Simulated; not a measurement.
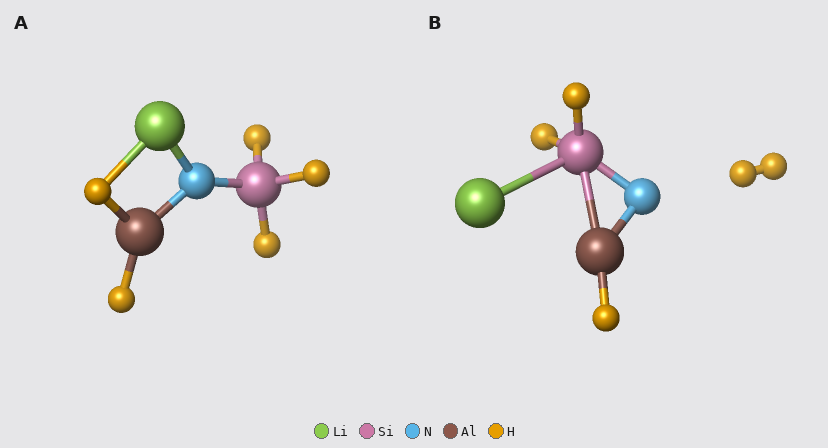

2 stationary structures of one formula. Geometries: PBE0-D4/def2-TZVP. Electronic energies: RHF-CCSD(T) (frozen core)/def2-TZVPP, without zero-point energy. No frequency run is at hand to confirm each as a minimum. Each is one conformer, not always the lowest.

Rank them by energy, lowest first.

Answer. A is lowest; B lies 341.5 kJ/mol above it.

Give E(B) − E(A) in kJ/mol at these levels too: RHF-CCSD(T) (frozen core)/def2-TZVPP; PBE0-D4/def2-TZVPP; PBE-D4/def2-TZVPP; PBE0-D4/def2-TZVP; B3LYP-D4/def2-TZVPP; ωB97M-V/def2-TZVPP; r2SCAN-D4/def2-TZVPP.

| level | E(B) − E(A) (kJ/mol) |
| --- | --- |
| RHF-CCSD(T) (frozen core)/def2-TZVPP | +341.5 |
| PBE0-D4/def2-TZVPP | +333.7 |
| PBE-D4/def2-TZVPP | +305.5 |
| PBE0-D4/def2-TZVP | +333.1 |
| B3LYP-D4/def2-TZVPP | +350.6 |
| ωB97M-V/def2-TZVPP | +355.0 |
| r2SCAN-D4/def2-TZVPP | +331.7 |

Cost: 14 timed runs behind this (inputs of 9 atoms) took 2.5 s to 1.9 min of wall time each (median 5.1 s), on 2 threads of Arm Neoverse V1. The hosts were shared, so the times are rough. The program was a development build.
